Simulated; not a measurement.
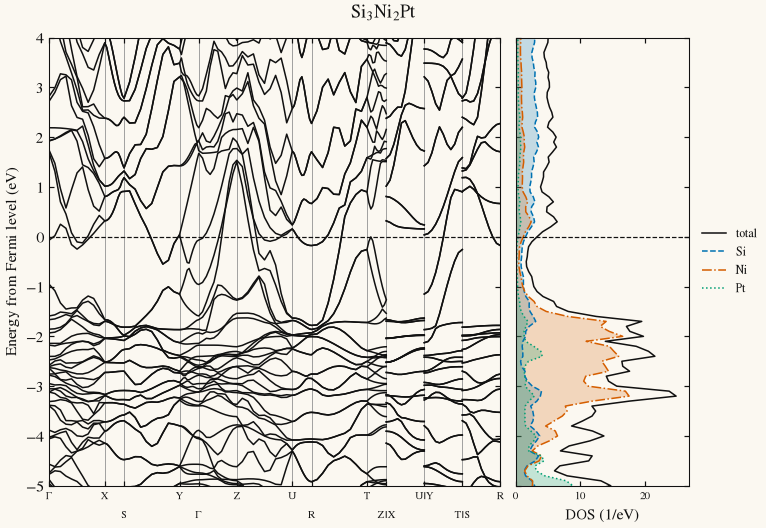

Band structure and density of states. Energies are counted from the Fermi level. The partial curves are projected on Löwdin-orthogonalised atomic shells.

What lattice type does the k path imply?

A primitive orthorhombic lattice: the path Γ–X–S–Y–Γ–Z–U–R–T–Z|X–U|Y–T|S–R runs through the special points of its Brillouin zone.

Input of the run:

```
crystal:
  lattice:
    - [3.3213758489, 0.0, 0.0]
    - [0.0, 9.5680664109, 0.0]
    - [0.0, 0.0, 4.8427733872]
  atoms:
    - { symbol: Si, position: [0.5, 0.3231274235, 0.8441245774] }
    - { symbol: Si, position: [0.5, 0.6768725765, 0.8441245774] }
    - { symbol: Si, position: [0.5, 0.0, 0.836217211] }
    - { symbol: Si, position: [0.0, 0.1768725765, 0.1558754226] }
    - { symbol: Si, position: [0.0, 0.5, 0.163782789] }
    - { symbol: Si, position: [0.0, 0.8231274235, 0.1558754226] }
    - { symbol: Ni, position: [0.5, 0.3328018251, 0.3335388588] }
    - { symbol: Ni, position: [0.5, 0.6671981749, 0.3335388588] }
    - { symbol: Ni, position: [0.0, 0.1671981749, 0.6664611412] }
    - { symbol: Ni, position: [0.0, 0.8328018251, 0.6664611412] }
    - { symbol: Pt, position: [0.5, 0.0, 0.3361522619] }
    - { symbol: Pt, position: [0.0, 0.5, 0.6638477381] }
basis:
  ecutwfc: 420
kpoints:
  mp_grid: { grid: [12, 4, 8] }
  band_path:
    path:
      - [[0.0, 0.0, 0.0], [0.5, 0.0, 0.0], [0.5, 0.5, 0.0], [0.0, 0.5, 0.0], [0.0, 0.0, 0.0], [0.0, 0.0, 0.5], [0.5, 0.0, 0.5], [0.5, 0.5, 0.5], [0.0, 0.5, 0.5], [0.0, 0.0, 0.5]]
      - [[0.5, 0.0, 0.0], [0.5, 0.0, 0.5]]
      - [[0.0, 0.5, 0.0], [0.0, 0.5, 0.5]]
      - [[0.5, 0.5, 0.0], [0.5, 0.5, 0.5]]
    npoints: 10
hamiltonian:
  xc: pbesol
scf:
  occupations: { method: gaussian, width: 0.1 }
  n_extra_bands: 30
output:
  forces: true
  stress: true
  eigenvalues: true
  populations: true
  dos: { projected: true, de: 0.02, nscf_kmesh: { grid: [15, 5, 10] } }
  bader: false
```

Command:
```bash
dft run input.yaml --threads 4 --pin off --max-ram 8192MiB --backend cpu --events-out ev --progress --plain --runs-dir out
```

Is there a gap at the Fermi level?

A metal: bands cross the Fermi level along this path.

Which levels at Γ lie nearest to the Fermi level?

At Γ the nearest levels lie 0.07 eV below and 1.68 eV above the Fermi level.

What is the density of states at the Fermi level?

The density of states at the Fermi level isn't well fixed here: it changes fast, and within 0.3 eV it runs from 1.9 to 6.4 per eV and cell.

The run has no spin polarisation, so a magnetic state may lie lower. The structure is an invented one, so it need not be a known or stable phase. The cell is at −6 GPa in this functional. Spin-orbit coupling is left out, which matters for Pt.

The PBEsol single point behind this (12 atoms in its input) took 60 s on 4 threads of Intel Xeon Platinum 8488C (Sapphire Rapids), with a peak memory of 1.8 GiB. The host was shared with other jobs. The program was a development build.
